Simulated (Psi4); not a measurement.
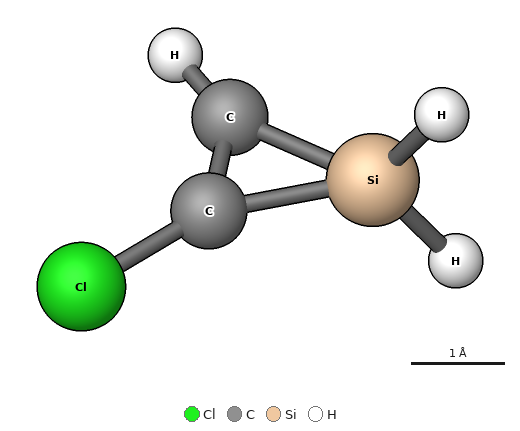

Figure 1. The input geometry (ball-and-stick view, seen at a tilt). Bond lengths as drawn: C–C 1.33 Å, C–Cl 1.70 Å, C–H 1.08 Å, C–Si 1.80 to 1.82 Å and H–Si 1.48 Å.

**Single-point calculation of C2H3ClSi**

C2H3ClSi, SMILES ClC1=C[SiH2]1, computed with TPSSh/cc-pVDZ, RKS (Psi4 1.11).

The geometry comes from this level: PBE0-D4/def2-TZVP.

The input (run.py)
```python
import psi4

psi4.set_memory('1600 MB')
psi4.set_num_threads(1)
psi4.set_output_file('output.dat', False)

m = psi4.geometry("""
0 1
Cl    -1.169200    -2.293300     0.411500
C     -0.358000    -0.819900     0.163200
C      0.836800    -0.330000     0.466700
Si    -0.185900     0.871600    -0.438900
H      1.727500    -0.673800     0.975600
H     -0.837800     2.011300     0.248800
H      0.047800     1.166200    -1.872600
symmetry c1
""")

psi4.set_options({
    'basis': 'cc-pVDZ',
    'scf_type': 'df',
    'guess': 'gwh',
})

e_tot, wfn = psi4.energy('tpssh', molecule=m, return_wfn=True)
print(f'total energy {e_tot:.8f} hartree = {e_tot * 27.211386:.5f} eV')
```

Machine: 1 thread of Intel Xeon (Sapphire Rapids), 16 GiB of memory available, shared host.

Run as:
```bash
python run.py
```

Output
```
Psi4 1.11 release

   => Loading Basis Set <=

    Name: CC-PVDZ
    Role: ORBITAL
    Keyword: BASIS

         ---------------------------------------------------------
                                   SCF
                              RKS Reference
                        1 Threads,   1525 MiB Core
         ---------------------------------------------------------

  ==> Geometry <==

    Molecular point group: c1
    Full point group: C1

    Geometry (in Angstrom), charge = 0, multiplicity = 1:

       Center              X                  Y                   Z               Mass
    ------------   -----------------  -----------------  -----------------  -----------------
         CL          -0.731316441538    -1.547657617312     0.311286458102    34.968852682000
         C            0.079883558462    -0.074257617312     0.062986458102    12.000000000000
         C            1.274683558462     0.415642382688     0.366486458102    12.000000000000
         SI           0.251983558462     1.617242382688    -0.539113541898    27.976926534650
         H            2.165383558462     0.071842382688     0.875386458102     1.007825032230
         H           -0.399916441538     2.756942382688     0.148586458102     1.007825032230
         H            0.485683558462     1.911842382688    -1.972813541898     1.007825032230

  Running in c1 symmetry.

  Rotational constants: A =      0.53782  B =      0.08216  C =      0.07314 [cm^-1]
  Rotational constants: A =  16123.40411  B =   2463.19322  C =   2192.80981 [MHz]
  Nuclear repulsion =  179.922318629891919

  Charge       = 0
  Multiplicity = 1
  Electrons    = 46
  Nalpha       = 23
  Nbeta        = 23

  ==> Algorithm <==

  SCF Algorithm Type is DF.
  DIIS enabled.
  MOM disabled.
  Fractional occupation disabled.
  Guess Type is GWH.
  Energy threshold   = 1.00e-06
  Density threshold  = 1.00e-06
  Integral threshold = 1.00e-12

  ==> Primary Basis <==

  Basis Set: CC-PVDZ
    Blend: CC-PVDZ
    Number of shells: 37
    Number of basis functions: 79
    Number of Cartesian functions: 83
    Spherical Harmonics?: true
    Max angular momentum: 2

  ==> DFT Potential <==

   => LibXC <=

    Version 7.1.2

   => Composite Functional: TPSSH <=

    TPSSh Hyb-GGA Exchange-Correlation Functional

    Deriv               =              1
    GGA                 =           TRUE
    Meta                =           TRUE

    Exchange Hybrid     =           TRUE
    MP2 Hybrid          =          FALSE

   => Exchange Functionals <=

    0.9000   Tao, Perdew, Staroverov & Scuseria

   => Exact (HF) Exchange <=

    0.1000               HF

   => Correlation Functionals <=

    1.0000   Tao, Perdew, Staroverov & Scuseria

   => LibXC Density Thresholds  <==

    XC_HYB_MGGA_XC_TPSSH:  1.00E-15

   => Molecular Quadrature <=

    Radial Scheme          =       TREUTLER
    Pruning Scheme         =           NONE
    Nuclear Scheme         =       TREUTLER

    Blocking Scheme        =         OCTREE
    BS radius alpha        =              1
    Pruning alpha          =              1
    Radial Points          =             75
    Spherical Points       =            302
    Total Points           =         150391
    Total Blocks           =           1190
    Max Points             =            255
    Max Functions          =             79
    Weights Tolerance      =       1.00E-15

   => Loading Basis Set <=

    Name: (CC-PVDZ AUX)
    Role: JKFIT
    Keyword: DF_BASIS_SCF

  ==> Integral Setup <==

  DFHelper Memory: AOs need 0.023 GiB; user supplied 0.358 GiB.
  SCF_SUBTYPE=INCORE selected. In-core MEM_DF algorithm will be used.
  Using in-core AOs.

  ==> MemDFJK: Density-Fitted J/K Matrices <==

    J tasked:                   Yes
    K tasked:                   Yes
    wK tasked:                   No
    Memory [MiB]:               366
    Algorithm:                 Core
    Schwarz Cutoff:           1E-12
    Mask sparsity (%):       0.0000
    Fitting Condition:        1E-10

   => Auxiliary Basis Set <=

  Basis Set: (CC-PVDZ AUX)
    Blend: CC-PVDZ-JKFIT
    Number of shells: 147
    Number of basis functions: 433
    Number of Cartesian functions: 497
    Spherical Harmonics?: true
    Max angular momentum: 3

  Cached 100.0% of DFT collocation blocks in 0.760 [GiB].

  Minimum eigenvalue in the overlap matrix is 2.4351506936E-03.
  Reciprocal condition number of the overlap matrix is 5.1485840043E-04.
    Using symmetric orthogonalization.

  ==> Pre-Iterations <==

  SCF Guess: Generalized Wolfsberg-Helmholtz applied to core Hamiltonian.

   -------------------------------------------------------
    Irrep   Nso     Nmo     Nalpha   Nbeta   Ndocc  Nsocc
   -------------------------------------------------------
     A         79      79      23      23      23       0
   -------------------------------------------------------
    Total      79      79      23      23      23       0
   -------------------------------------------------------

  ==> Iterations <==

                           Total Energy        Delta E     RMS |[F,P]|

   @DF-RKS iter   1:  -823.88241422713327   -8.23882e+02   4.49920e-02 ADIIS/DIIS
   @DF-RKS iter   2:  -821.40858026584749    2.47383e+00   3.05424e-02 ADIIS/DIIS
   @DF-RKS iter   3:  -822.58495067320450   -1.17637e+00   3.10945e-02 ADIIS/DIIS
   @DF-RKS iter   4:  -827.56960517475261   -4.98465e+00   5.18772e-03 ADIIS/DIIS
   @DF-RKS iter   5:  -827.59397054040676   -2.43654e-02   4.73063e-03 ADIIS/DIIS
   @DF-RKS iter   6:  -827.66720194762172   -7.32314e-02   1.63995e-03 ADIIS/DIIS
   @DF-RKS iter   7:  -827.67765406585272   -1.04521e-02   3.84893e-04 ADIIS/DIIS
   @DF-RKS iter   8:  -827.67811651413729   -4.62448e-04   1.34790e-04 ADIIS/DIIS
   @DF-RKS iter   9:  -827.67818446724073   -6.79531e-05   4.53967e-05 DIIS
   @DF-RKS iter  10:  -827.67819106551144   -6.59827e-06   5.78379e-06 DIIS
   @DF-RKS iter  11:  -827.67819121951300   -1.54002e-07   1.27591e-06 DIIS
   @DF-RKS iter  12:  -827.67819122571609   -6.20309e-09   1.68330e-07 DIIS
  Energy and wave function converged.

  ==> Post-Iterations <==

   Electrons on quadrature grid:
      Ntotal   =   45.9999985089 ; deviation = -1.491e-06

    Orbital Energies [Eh]
    ---------------------

    Doubly Occupied:

       1A   -101.398797     2A    -66.025054     3A    -10.181991
       4A    -10.141948     5A     -9.390182     6A     -7.139002
       7A     -7.128931     8A     -7.127744     9A     -5.243155
      10A     -3.591659    11A     -3.591332    12A     -3.589317
      13A     -0.860550    14A     -0.770743    15A     -0.537328
      16A     -0.507001    17A     -0.455456    18A     -0.382212
      19A     -0.370965    20A     -0.339247    21A     -0.294220
      22A     -0.261968    23A     -0.261660

    Virtual:

      24A     -0.023154    25A     -0.021962    26A      0.048341
      27A      0.053296    28A      0.063242    29A      0.115961
      30A      0.122291    31A      0.226177    32A      0.252214
      33A      0.268861    34A      0.300648    35A      0.352788
      36A      0.361605    37A      0.378321    38A      0.407031
      39A      0.454196    40A      0.467294    41A      0.520402
      42A      0.544298    43A      0.554669    44A      0.569274
      45A      0.570075    46A      0.574950    47A      0.594762
      48A      0.636813    49A      0.703190    50A      0.705458
      51A      0.742117    52A      0.780301    53A      0.818102
      54A      0.862639    55A      0.905064    56A      0.933786
      57A      0.965945    58A      1.015714    59A      1.057958
      60A      1.077153    61A      1.134427    62A      1.228840
      63A      1.332912    64A      1.406752    65A      1.416937
      66A      1.467265    67A      1.518590    68A      1.591504
      69A      1.669299    70A      1.672107    71A      1.743794
      72A      1.862959    73A      1.891507    74A      1.980352
      75A      2.012119    76A      2.086778    77A      2.132298
      78A      2.234131    79A      2.757357

    Final Occupation by Irrep:
              A
    DOCC [    23 ]
    NA   [    23 ]
    NB   [    23 ]

  @DF-RKS Final Energy:  -827.67819122571609

   => Energetics <=

    Nuclear Repulsion Energy =            179.9223186298919188
    One-Electron Energy =               -1498.3371057719284636
    Two-Electron Energy =                 545.9986825659844953
    DFT Exchange-Correlation Energy =     -55.2620866496639636
    Empirical Dispersion Energy =           0.0000000000000000
    VV10 Nonlocal Energy =                  0.0000000000000000
    Total Energy =                       -827.6781912257160911

Computation Completed

Properties will be evaluated at   0.000000,   0.000000,   0.000000 [a0]

Properties computed using the SCF density matrix

 Multipole Moments:

 ------------------------------------------------------------------------------------
     Multipole            Electronic (a.u.)      Nuclear  (a.u.)        Total (a.u.)
 ------------------------------------------------------------------------------------

 L = 1.  Multiply by 2.5417464519 to convert [e a0] to [Debye]
 Dipole X            :         -2.4846007            2.7853499            0.3007492
 Dipole Y            :         -5.5145313            5.8962282            0.3816969
 Dipole Z            :          1.1597202           -1.1862244           -0.0265042
 Magnitude           :                                                    0.4866673

 ------------------------------------------------------------------------------------

	total time  =         10 seconds =       0.17 minutes
```

Standard output
```
total energy -827.67819123 hartree = -22522.27075 eV
```

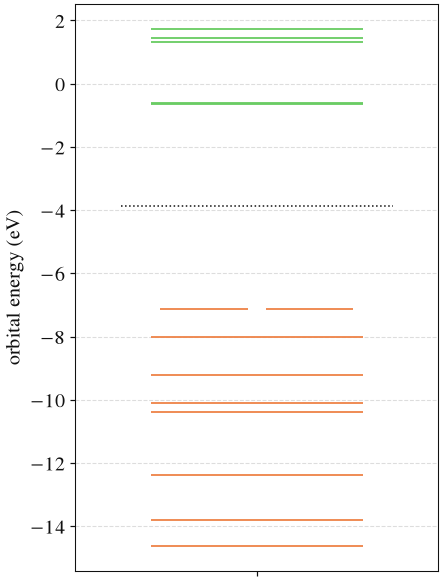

Figure 2. Orbital energies near the frontier; the dotted line parts filled from empty levels, and levels within 0.02 eV of each other stand side by side. Highest filled −7.12 eV, lowest empty −0.63 eV, 6.49 eV apart.

Key numbers

| quantity | value |
| --- | --- |
| outcome | converged |
| total energy | −827.678191 hartree |
| basis functions | 79 |
| HOMO | −7.12 eV |
| LUMO | −0.63 eV |
| dipole moment | 1.24 D |
| wall time | 11 s |
| peak memory | 1 GiB |
